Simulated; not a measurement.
**Mg started on a Sn site in perovskite SrSnO3, 40 atoms, charge 0**

Aim: let the atoms about the defect relax, then read the frontier levels by PBEsol, HSE06 and r²SCAN.

Method: density functional theory, PAW datasets, plane waves.

**1. The starting cell**

40 atoms (8 Sr, 1 Mg, 7 Sn, 24 O); a = 8.117 Å, b = 8.117 Å, c = 8.117 Å, α = 90.00°, β = 90.00°, γ = 90.00°. All atoms were shaken off their sites by about 0.02 Å along each axis. Defect site 1: (0.250, 0.250, 0.250).

Steps to follow: (2) PBEsol relaxation at the single k point (¼, ¼, ¼), on 1 × NVIDIA GB200 with 8 threads of Arm Neoverse-V2; (3) HSE06 single point at the single k point (¼, ¼, ¼), on 1 × NVIDIA GB200 with 8 threads of Arm Neoverse-V2; (4) r²SCAN single point at the single k point (¼, ¼, ¼), on 1 × NVIDIA GB200 with 8 threads of Arm Neoverse-V2.

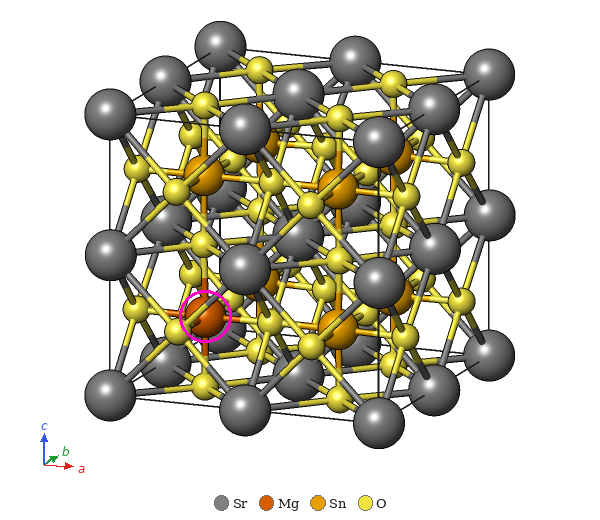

The starting cell, seen slightly off an axis (strontium grey, magnesium orange, tin amber, oxygen yellow). Rings mark the defect. Atoms on faces are repeated.

**2. Relaxing the atoms with PBEsol**

Input file in.yaml:

```yaml
crystal:
  lattice:
    - [8.116700, 0.000000, 0.000000]
    - [0.000000, 8.116700, 0.000000]
    - [0.000000, 0.000000, 8.116700]
  atoms:
    - { symbol: Sr, position: [0.002029, 0.999573, 0.001654] }
    - { symbol: Sr, position: [0.003090, 0.001622, 0.500199] }
    - { symbol: Sr, position: [0.001375, 0.502567, 0.997529] }
    - { symbol: Sr, position: [0.002952, 0.505233, 0.500453] }
    - { symbol: Sr, position: [0.503240, 0.000781, 0.997724] }
    - { symbol: Sr, position: [0.503249, 0.998900, 0.499855] }
    - { symbol: Sr, position: [0.498320, 0.497156, 0.001158] }
    - { symbol: Sr, position: [0.497234, 0.498292, 0.499180] }
    - { symbol: Mg, position: [0.253978, 0.248972, 0.246411] }
    - { symbol: Sn, position: [0.248545, 0.250680, 0.748875] }
    - { symbol: Sn, position: [0.250000, 0.749910, 0.253049] }
    - { symbol: Sn, position: [0.252430, 0.745747, 0.747026] }
    - { symbol: Sn, position: [0.747182, 0.250236, 0.249931] }
    - { symbol: Sn, position: [0.748872, 0.246367, 0.751013] }
    - { symbol: Sn, position: [0.748957, 0.749225, 0.250671] }
    - { symbol: Sn, position: [0.748634, 0.747685, 0.751321] }
    - { symbol: O, position: [0.251788, 0.249599, 0.997993] }
    - { symbol: O, position: [0.247957, 0.248214, 0.504192] }
    - { symbol: O, position: [0.249196, 0.751067, 0.002478] }
    - { symbol: O, position: [0.255407, 0.748866, 0.502131] }
    - { symbol: O, position: [0.750332, 0.255940, 0.000145] }
    - { symbol: O, position: [0.753129, 0.247191, 0.496502] }
    - { symbol: O, position: [0.747747, 0.750839, 0.002716] }
    - { symbol: O, position: [0.748390, 0.751314, 0.500298] }
    - { symbol: O, position: [0.998806, 0.246196, 0.248441] }
    - { symbol: O, position: [0.002173, 0.247647, 0.748282] }
    - { symbol: O, position: [0.000543, 0.752665, 0.253017] }
    - { symbol: O, position: [0.001652, 0.747749, 0.748079] }
    - { symbol: O, position: [0.496921, 0.251117, 0.250308] }
    - { symbol: O, position: [0.503324, 0.249937, 0.750774] }
    - { symbol: O, position: [0.496331, 0.749045, 0.248327] }
    - { symbol: O, position: [0.494803, 0.750972, 0.754868] }
    - { symbol: O, position: [0.254877, 0.998534, 0.254061] }
    - { symbol: O, position: [0.250012, 0.997269, 0.751261] }
    - { symbol: O, position: [0.244424, 0.497188, 0.250786] }
    - { symbol: O, position: [0.252423, 0.500430, 0.745995] }
    - { symbol: O, position: [0.750735, 0.001128, 0.250061] }
    - { symbol: O, position: [0.747660, 0.001135, 0.751725] }
    - { symbol: O, position: [0.748665, 0.499448, 0.250346] }
    - { symbol: O, position: [0.753575, 0.499391, 0.750199] }
  symmetry: { detect: false }
kpoints:
  mp_grid: { grid: [1, 1, 1], shift: [0.25, 0.25, 0.25] }
hamiltonian:
  xc: pbesol
scf:
  occupations: { method: fermi_dirac, width: 0.01 }
relax:
  f_tol: 0.03
  max_steps: 80
  escape_saddle: false
  adjacent_minimum: "off"
output:
  forces: true
  eigenvalues: true
  populations: true
```

Started as:

```sh
$ dft run in.yaml --threads 8 --pin off --max-ram 118750MiB --runs-dir r --events-out ev --progress --plain --backend cuda --devices 0, --max-vram 170GiB
```

Standard output, cut to the lines that bear on the results:

```text
Pseudopotentials: kind: paw
Functional definition: PBEsol
[...]
Crystal: 40 atoms, lattice volume = 534.735 Å³
Basis set: ecut = 420 eV, 10395 PW (Γ), exchange–correlation on 120×120×120 points (8 copies of the dense FFT grid, shifted against one another)
Bands: 206, of which v1, the nominal top of the filled ones, is band 166 counted from 1 (165 counted from 0)
Symmetry: 1 space group operations
k-points: 1
[...]
SCF iter   1: F=—  HF=-84986.312203 eV  |F-HF|=—  |Δ(HF+E_count)|=         —  Δρ=2.07e-2  dr2=2.60e0  ethr=1.77e-3  ⟨swp⟩=8.0  Hψ=1046  notcnv=0  defer=23
[...]
SCF iter  13: F=-84985.795838 eV  HF=-84985.795847 eV  |F-HF|=9.61e-6  |Δ(HF+E_count)|=   2.06e-6  Δρ=4.46e-5  dr2=1.12e-5  ethr=6.78e-9  ⟨swp⟩=12.0  Hψ=1209  notcnv=0
[...]
relax step   1: F+E_penalty+E_count = -84985.79583778 eV  Δ(F+E_penalty+E_count) = +0.000e0 eV  max|allowed force component| = 1.538e0 eV/Å  Δτ_max = 0.0000 Å  (13 SCF iters, dr2 threshold 2.25e-5 eV, accepted)
[...]
relax step   3: F+E_penalty+E_count = -84986.36974440 eV  Δ(F+E_penalty+E_count) = -3.595e-1 eV  max|allowed force component| = 4.372e-1 eV/Å  Δτ_max = 0.2000 Å  (13 SCF iters, dr2 threshold 1.48e-5 eV, accepted)
[...]
relax step   5: F+E_penalty+E_count = -84987.10165062 eV  Δ(F+E_penalty+E_count) = -4.524e-1 eV  max|allowed force component| = 4.882e-1 eV/Å  Δτ_max = 0.1953 Å  (11 SCF iters, dr2 threshold 1.00e-4 eV, accepted)
[...]
[... 6 atoms left out ...]
    - { symbol: O, position: [0.9970542760574014, 0.22705704186670603, 0.22243189343920858] }
[... 3 atoms left out ...]
    - { symbol: O, position: [0.5034811892666023, 0.2722456710529453, 0.27800132489807244] }
[... 3 atoms left out ...]
    - { symbol: O, position: [0.2748465932725251, 0.9955601295400744, 0.28171513127186476] }
[... 1 atom left out ...]
    - { symbol: O, position: [0.2256442211354296, 0.5037244673609159, 0.21875080949231762] }
[... 5 atoms left out; the next input holds them all, rounded ...]
--- Löwdin populations: 40 sites ---
  site symbol       q [e]
     0     Sr      8.2314
     1     Sr      8.2384
     2     Sr      8.2350
     3     Sr      8.2345
     4     Sr      8.2345
     5     Sr      8.2350
     6     Sr      8.2384
     7     Sr      8.2314
     8     Mg      8.4287
     9     Sn     12.5001
    10     Sn     12.5018
    11     Sn     12.4860
    12     Sn     12.5017
    13     Sn     12.4834
    14     Sn     12.4866
    15     Sn     12.4812
    16      O      7.0169
    17      O      7.0169
    18      O      6.9351
    19      O      6.9350
    20      O      6.9372
    21      O      6.9372
    22      O      6.9325
    23      O      6.9324
    24      O      7.0210
    25      O      6.9405
    26      O      6.9469
    27      O      6.9364
    28      O      7.0209
    29      O      6.9405
    30      O      6.9468
    31      O      6.9364
    32      O      7.0269
    33      O      6.9483
    34      O      7.0269
    35      O      6.9482
    36      O      6.9482
    37      O      6.9358
    38      O      6.9482
    39      O      6.9358
  spilling = 0.009641 (of n_electrons = 332.000000)
```

It took 7.2 s on 1 × NVIDIA GB200 with 8 threads of Arm Neoverse-V2, shared host; peak host memory 1.7 GiB.

The walk:

| accepted step | energy change (eV) | largest force component (eV/Å) | SCF cycles |
| --- | --- | --- | --- |
| 1 | 0.000 | 1.538 | 13 |
| 2 | -0.214 | 0.486 | 15 |
| 3 | -0.574 | 0.437 | 13 |
| 4 | -0.853 | 0.685 | 13 |
| 5 | -1.306 | 0.488 | 11 |
| 6 | -1.721 | 0.173 | 11 |
| 7 | -1.920 | 0.075 | 11 |
| 8 | -1.942 | 0.087 | 13 |
| 9 | -1.952 | 0.010 | 10 |
| 10 | -1.952 | 0.010 | 6 |

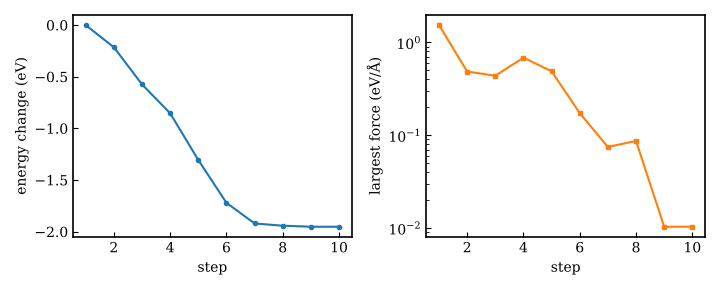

Energy and largest force component along the relaxation.

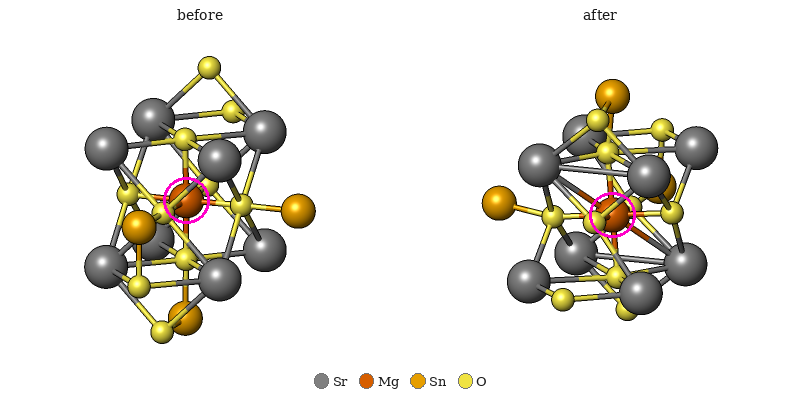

Close-up of the defect before (left) and after (right) the relaxation. The placed atom is ringed.

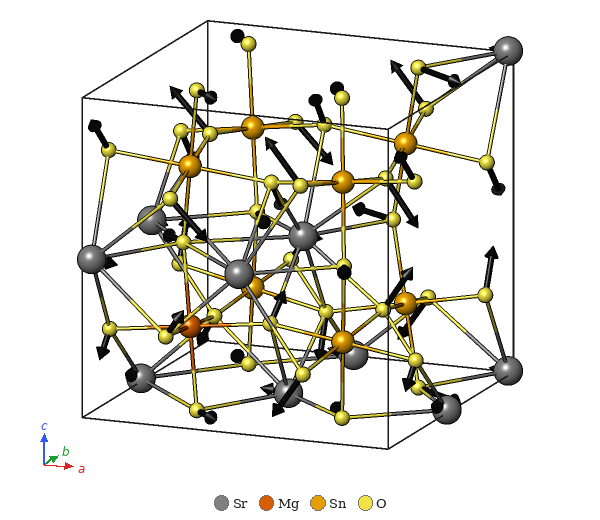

The relaxed cell; black arrows show the larger shifts of the atoms, drawn 3 times longer.

Distances from the placed atom Mg9:

| atom | before (Å) | after (Å) | own shift (Å) |
| --- | --- | --- | --- |
| O25 | 2.071 | 2.076 | 0.262 |
| O29 | 1.972 | 2.076 | 0.288 |
| O18 | 2.093 | 2.084 | 0.318 |
| O17 | 2.016 | 2.084 | 0.316 |
| O35 | 2.016 | 2.088 | 0.306 |
| O33 | 2.034 | 2.088 | 0.278 |
| Sr2 | 3.524 | 3.292 | 0.217 |
| Sr7 | 3.457 | 3.292 | 0.219 |

Some levels are filled in part, so no gap can be read from this run.

[end of part 1 of 2]
